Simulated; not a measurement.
**LuGeO: what a guessed cell relaxes into**

The task: take a trial cell of LuGeO to zero force and stress.

Method: DFT PBE, scalar-relativistic, plane waves, PAW.

3 further runs of the same task are left out: 2 that didn't finish, 1 set aside as unsound or not needed.

### Step 1. The system as given

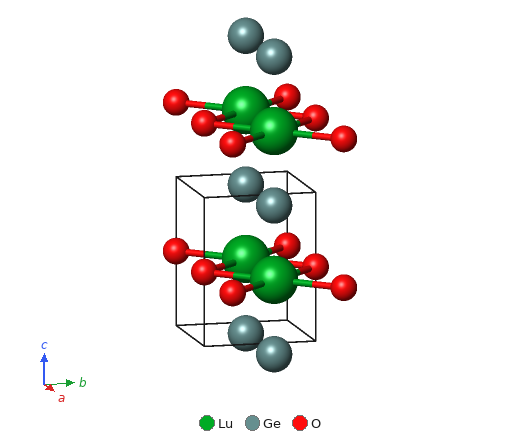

Start, viewed slightly off an axis; lutetium green, germanium teal, oxygen red. 2×1×2 cells are drawn. Atoms on the faces are drawn again on the opposite ones.

Coordinates:

```cif
data_structure
_symmetry_space_group_name_H-M 'P 1'
_symmetry_Int_Tables_number 1
_cell_length_a 3.3584
_cell_length_b 3.3584
_cell_length_c 4.4342
_cell_angle_alpha 90.000
_cell_angle_beta 90.000
_cell_angle_gamma 90.000
_cell_volume 50.01
loop_
_atom_site_label
_atom_site_type_symbol
_atom_site_fract_x
_atom_site_fract_y
_atom_site_fract_z
_atom_site_occupancy
Lu1 Lu 0.50000 0.50000 0.50000 1
Ge1 Ge 0.50000 0.50000 0.00000 1
O1 O 0.00000 0.00000 0.50000 1
```

A structure generator made this guess: random cell by space group and Wyckoff sites (P4/mmm, No. 123). Its size is a rough estimate.

### Step 2. Probe: one point on a coarse mesh

input.yaml reads:

```yaml
crystal:
  lattice:
    - [3.35841062, 0.0, 0.0]
    - [0.0, 3.35841062, 0.0]
    - [0.0, 0.0, 4.43417813]
  atoms:
    - { symbol: Lu, position: [0.5, 0.5, 0.5] }
    - { symbol: Ge, position: [0.5, 0.5, 0.0] }
    - { symbol: O, position: [0.0, 0.0, 0.5] }
basis:
  ecutwfc: 420
kpoints:
  mp_grid: { grid: [6, 6, 4] }
hamiltonian:
  xc: pbe
scf:
  occupations: { method: gaussian, width: 0.1 }
  lower_state_search: "off"
output:
  forces: true
  stress: true
  eigenvalues: true
```

Started as:

```
$ dft run input.yaml --threads 1 --pin off --max-ram 2048MiB --backend cpu --events-out ev --progress --plain --runs-dir out
```

What it wrote (excerpt; [...] marks lines left out):

```text
Warning: RAYON_NUM_THREADS=1 ignored (pool sized by the plan → 1); use --threads N
[...]
Pseudopotentials: kind: paw
Pseudopotential: Lu, paw, valence charge 25, recommended cutoff 420 eV (normal), Lu.paw
Pseudopotential: Ge, paw, valence charge 14, recommended cutoff 420 eV (normal), Ge.paw
Pseudopotential: O, paw, valence charge 6, recommended cutoff 420 eV (normal), O.paw
Functional definition: PBE
[...]
Crystal: 3 atoms, lattice volume = 50.013 Å³
Basis set: ecut = 420 eV, 1007 PW (Γ), exchange–correlation on 48×48×60 points (8 copies of the dense FFT grid, shifted against one another)
Bands: 27, of which v1, the nominal top of the filled ones, is band 23 counted from 1 (22 counted from 0)
Symmetry: 16 space group operations
[...]
SCF iter   9: F=-19592.604622 eV  HF=-19592.604622 eV  |F-HF|=7.92e-8  |Δ(HF+E_count)|=   8.98e-8  Δρ=1.34e-5  dr2=8.75e-8  ethr=2.22e-10  ⟨swp⟩=8.4  Hψ=5566  notcnv=0
[...]
SCF converged after 9 iterations
Free energy (F): -19592.604622 eV
[...]
E sigma→0 (E₀):  -19592.598102 eV
Entropy (-TS):   -0.013040 eV (-4.347 meV/atom)
Fermi energy:    12.715261 eV
[...]
--- Forces (eV/Å), atoms counted from 1 ---
  atom   1  Lu     0.00000000     0.00000000     0.00000000
  atom   2  Ge     0.00000000     0.00000000     0.00000000
  atom   3  O      0.00000000     0.00000000     0.00000000
[...]
--- Stress (GPa, compression-positive) ---
      -18.481417       0.000000       0.000000
        0.000000     -18.481417       0.000000
        0.000000       0.000000     116.649934
  P = ⅓ Tr σ = 26.5624 GPa (265.624 kbar)
--- Band table (eV; the first three rows and the last of 30) ---
[... band rows left out ...]
[...]
```

Wall time 3.6 s (1 thread of Arm Neoverse V1, shared host); peak memory 0.34 GiB.

From the probe: pressure 26.6 GPa, largest force 0.00 eV/Å, gap on this mesh none (metal). A guess like this is first relaxed loosely on the coarse mesh.

[end of part 1 of 3]
